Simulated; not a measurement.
Run report: AlPN2H8O, nudged elastic band (part 2 of 2)

The same run, continued: AlPN2H8O; RKS B3LYP/6-31G*. It belongs to a series of runs on one base structure; here: band between the two ends.

Geometry of the input (Å):
```
Al -0.0090  -0.4591  -0.1877
O  -0.0003  -0.4162  1.5324
H  -0.8197  -0.2994  2.0267
N  1.5769  -0.5067  -0.9852
H  1.7401  -0.6023  -1.9783
H  2.4542  -0.4838  -0.4819
N  -1.5251  -0.4321  -1.1240
H  -2.4573  -0.5174  -0.7410
H  -1.5714  -0.3634  -2.1326
P  -0.0106  3.5207  2.0383
H  1.3932  3.7309  2.1553
H  -0.0258  3.8222  0.6459
H  0.1236  2.1181  1.8287
```

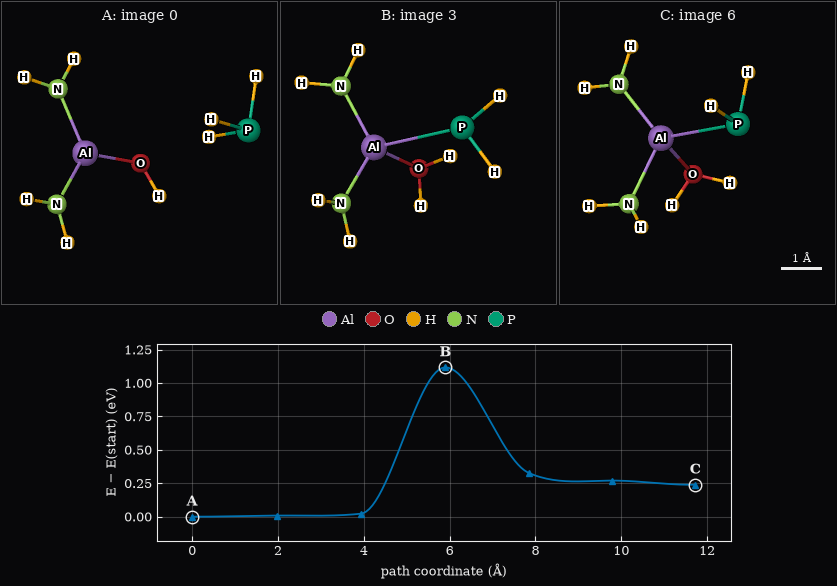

Figure 1. Images of the last band (counted from 0; ball-and-stick, seen at a tilt) above the energy along the path; the line is a cubic interpolation that uses the forces. The highest image is number 3, 1.117 eV above the start and 0.878 eV above the end (the climbing image); the end lies 0.239 eV above the start. The path is 11.72 Å long. The band converged in 31 iterations.

```
Total energy: -21044.80632991 eV, -773.3823679420 hartree
Atom 0 at     0.112987     0.243066    -0.104959 Å, force     0.015611     0.011109     0.011013 eV/Å
Atom 1 at     0.204985    -0.035973     1.732574 Å, force    -0.003420     0.000259     0.006361 eV/Å
Atom 2 at    -0.583520    -0.362977     2.198870 Å, force    -0.004597    -0.000041    -0.006116 eV/Å
Atom 3 at     1.567776    -0.128104    -1.063202 Å, force    -0.020685     0.002138    -0.010303 eV/Å
Atom 4 at     1.569639    -0.805976    -1.814894 Å, force     0.017055    -0.002511     0.005109 eV/Å
Atom 5 at     2.450350     0.364102    -1.026635 Å, force    -0.000213     0.000006    -0.006399 eV/Å
Atom 6 at    -1.528312    -0.134985    -0.711225 Å, force     0.009391    -0.002609     0.002811 eV/Å
Atom 7 at    -2.350286    -0.311733    -0.147896 Å, force    -0.008143     0.002433    -0.005341 eV/Å
Atom 8 at    -1.805078     0.053324    -1.667316 Å, force    -0.009638    -0.003417     0.000491 eV/Å
Atom 9 at     0.333788     2.712560     0.636501 Å, force     0.001448     0.000189     0.002822 eV/Å
Atom 10 at    -0.732001     3.207064     1.430762 Å, force     0.000563    -0.000052    -0.003188 eV/Å
Atom 11 at     1.402471     3.091290     1.489729 Å, force    -0.002031    -0.002797    -0.002578 eV/Å
Atom 12 at     0.226002     1.219742     1.644290 Å, force     0.004660    -0.004707     0.005318 eV/Å
Dipole moment:    -0.331002    -0.215266     0.200532 e Å
this run last wrote the band of iteration 31 to [file]; this run last wrote the band within `neb.f_tol` of iteration 29 to [file]
```

### The last band as extended XYZ (Å, eV, eV/Å)
```
13
Properties=species:S:1:pos:R:3:forces:R:3 image=0 energy=-21045.92313
Al   -0.0090   -0.4591   -0.1877    0.0030  -0.0010   0.0011
O    -0.0003   -0.4162    1.5324   -0.0061   0.0014  -0.0056
H    -0.8197   -0.2994    2.0267    0.0020  -0.0005   0.0065
N     1.5769   -0.5067   -0.9852   -0.0003   0.0000  -0.0024
H     1.7401   -0.6023   -1.9783    0.0007   0.0003   0.0039
H     2.4542   -0.4838   -0.4819   -0.0006   0.0003  -0.0016
N    -1.5251   -0.4321   -1.1240    0.0042  -0.0002   0.0045
H    -2.4573   -0.5174   -0.7410   -0.0029  -0.0010   0.0026
H    -1.5714   -0.3634   -2.1326   -0.0005   0.0009  -0.0092
P    -0.0106    3.5207    2.0383    0.0058   0.0024  -0.0040
H     1.3932    3.7309    2.1553   -0.0055  -0.0059   0.0002
H    -0.0258    3.8222    0.6459   -0.0033   0.0030  -0.0002
H     0.1236    2.1181    1.8287    0.0034   0.0003   0.0042
13
Properties=species:S:1:pos:R:3:forces:R:3 image=1 energy=-21045.91468
Al   -0.0808   -0.4737   -0.2095    0.0019  -0.0015  -0.0105
O     0.0165   -0.3469    1.5037   -0.0021   0.0038  -0.0025
H    -0.7712   -0.4295    2.0532    0.0007  -0.0009   0.0005
N     1.4623   -0.4212   -1.0874   -0.0032  -0.0031   0.0078
H     1.5770   -0.4168   -2.0918   -0.0005   0.0001  -0.0011
H     2.3628   -0.4006   -0.6270    0.0014  -0.0008  -0.0037
N    -1.6382   -0.6339   -1.0599    0.0014   0.0008   0.0089
H    -2.5512   -0.5795   -0.6279   -0.0014  -0.0004  -0.0038
H    -1.7359   -0.7087   -2.0645    0.0011  -0.0044  -0.0012
P     0.0851    3.6169    1.4712    0.0004   0.0053   0.0001
H     0.5687    3.9699    2.7635    0.0010  -0.0015   0.0058
H     1.3714    3.7182    0.8690    0.0000   0.0015  -0.0010
H     0.2024    2.2171    1.7038   -0.0007   0.0010   0.0009
13
Properties=species:S:1:pos:R:3:forces:R:3 image=2 energy=-21045.90044
Al   -0.0540   -0.4212   -0.0790   -0.0018  -0.0185  -0.0022
O     0.1147   -0.6715    1.6168   -0.0087  -0.0126  -0.0078
H    -0.6483   -0.5661    2.1970    0.0039  -0.0098   0.0057
N     1.4541   -0.2590   -1.0035   -0.0029  -0.0032   0.0024
H     1.5257   -0.2356   -2.0116   -0.0006   0.0169  -0.0056
H     2.3737   -0.2393   -0.5827   -0.0019  -0.0118   0.0098
N    -1.6546   -0.3326   -0.8576    0.0014  -0.0075  -0.0002
H    -2.5355   -0.5703   -0.4212   -0.0048  -0.0084  -0.0068
H    -1.8138    0.0216   -1.7923   -0.0008  -0.0044  -0.0034
P     0.3803    3.1346    0.8248    0.0022   0.0134   0.0051
H    -0.2746    3.8865    1.8422    0.0085   0.0169   0.0103
H     1.6849    3.4465    1.2996    0.0037   0.0098  -0.0053
H     0.3161    1.9179    1.5641    0.0017   0.0193  -0.0019
13
Properties=species:S:1:pos:R:3:forces:R:3 image=3 energy=-21044.80604
Al    0.1130    0.2431   -0.1050    0.0156   0.0111   0.0110
O     0.2050   -0.0360    1.7326   -0.0034   0.0003   0.0064
H    -0.5835   -0.3630    2.1989   -0.0046   0.0000  -0.0061
N     1.5678   -0.1281   -1.0632   -0.0207   0.0021  -0.0103
H     1.5696   -0.8060   -1.8149    0.0171  -0.0025   0.0051
H     2.4503    0.3641   -1.0266   -0.0002   0.0000  -0.0064
N    -1.5283   -0.1350   -0.7112    0.0094  -0.0026   0.0028
H    -2.3503   -0.3117   -0.1479   -0.0081   0.0024  -0.0053
H    -1.8051    0.0533   -1.6673   -0.0096  -0.0034   0.0005
P     0.3338    2.7126    0.6365    0.0014   0.0002   0.0028
H    -0.7320    3.2071    1.4308    0.0006  -0.0001  -0.0032
H     1.4025    3.0913    1.4897   -0.0020  -0.0028  -0.0026
H     0.2260    1.2197    1.6443    0.0047  -0.0047   0.0053
13
Properties=species:S:1:pos:R:3:forces:R:3 image=4 energy=-21045.59541
Al    0.1759    0.6506   -0.1704    0.0036   0.0390  -0.0001
O     0.1187   -0.0109    1.7685   -0.0237   0.0005   0.0052
H    -0.8393   -0.2310    1.7096   -0.0272   0.0145  -0.0521
N     1.5811   -0.0666   -1.0272   -0.0017   0.0074   0.0016
H     1.4983   -0.7645   -1.7560   -0.0045  -0.0033   0.0109
H     2.5380    0.2580   -0.9675    0.0087  -0.0114   0.0054
N    -1.5191   -0.0263   -0.4080    0.0079   0.0185   0.0370
H    -1.6568   -1.0019   -0.6560    0.0668  -0.0697  -0.0577
H    -2.1739    0.5114   -0.9690   -0.0391   0.0459   0.0700
P     0.2201    3.0006    0.2744   -0.0004   0.0400  -0.0385
H    -0.6502    2.9947    1.4119    0.0089  -0.0210  -0.0110
H     1.4057    2.9997    1.0760    0.0010  -0.0136  -0.0417
H     0.1703    0.7976    2.3104   -0.0001  -0.0467   0.0711
13
Properties=species:S:1:pos:R:3:forces:R:3 image=5 energy=-21045.65295
Al    0.1467    0.7246   -0.0568   -0.0018   0.0010  -0.0019
O    -0.1135   -0.1740    1.7671    0.0005  -0.0017  -0.0003
H    -1.0039   -0.4414    1.3729    0.0008   0.0006   0.0015
N     1.5798    0.1013   -0.9400   -0.0006  -0.0004   0.0001
H     1.5969   -0.7662   -1.4628    0.0004   0.0000   0.0001
H     2.5249    0.4382   -0.8052   -0.0002   0.0004   0.0003
N    -1.4885   -0.1114   -0.3929    0.0020  -0.0010   0.0002
H    -1.5178   -0.9138   -1.0176   -0.0010   0.0005  -0.0003
H    -2.2775    0.4833   -0.6332    0.0004   0.0004   0.0000
P    -0.0037    3.0483    0.4313   -0.0005   0.0001  -0.0019
H     0.3805    2.9658    1.8071    0.0005   0.0011   0.0020
H     1.3170    3.3564   -0.0079    0.0004  -0.0007   0.0001
H    -0.2720    0.4002    2.5345   -0.0009  -0.0002   0.0002
13
Properties=species:S:1:pos:R:3:forces:R:3 image=6 energy=-21045.68382
Al    0.1753    0.7056    0.0685   -0.0006  -0.0025   0.0007
O    -0.2601   -0.3722    1.7639   -0.0043  -0.0025  -0.0074
H    -1.0962   -0.6077    1.2520    0.0047   0.0017   0.0099
N     1.6512    0.0908   -0.7482   -0.0046   0.0114   0.0064
H     1.7367   -0.8183   -1.1868    0.0020  -0.0092  -0.0039
H     2.5711    0.4887   -0.6057    0.0033  -0.0011  -0.0013
N    -1.4572   -0.0087   -0.4864    0.0004   0.0025  -0.0023
H    -1.4730   -0.6152   -1.3028    0.0010   0.0012   0.0005
H    -2.2511    0.6216   -0.5699    0.0005  -0.0013   0.0005
P     0.0885    2.9118    0.9433    0.0122   0.0030  -0.0063
H     1.4799    2.9970    1.2518   -0.0105   0.0002  -0.0053
H     0.2268    3.5605   -0.3189   -0.0014  -0.0027   0.0098
H    -0.5230    0.1575    2.5358   -0.0027  -0.0007  -0.0014
```

### Key numbers

```json
{"quantity": "outcome", "value": "converged"}
{"quantity": "highest image above the start", "value": "1.117 eV"}
{"quantity": "highest image above the end", "value": "0.878 eV"}
{"quantity": "hardware", "value": "2 threads of Arm Neoverse V2, 24 GiB of memory available, shared host"}
{"quantity": "wall time", "value": "6.5 min (CPU time 13 min)"}
{"quantity": "peak memory", "value": "0.22 GiB"}
```

### Notes

Whether the highest image is a saddle point, and of what order, was not checked.
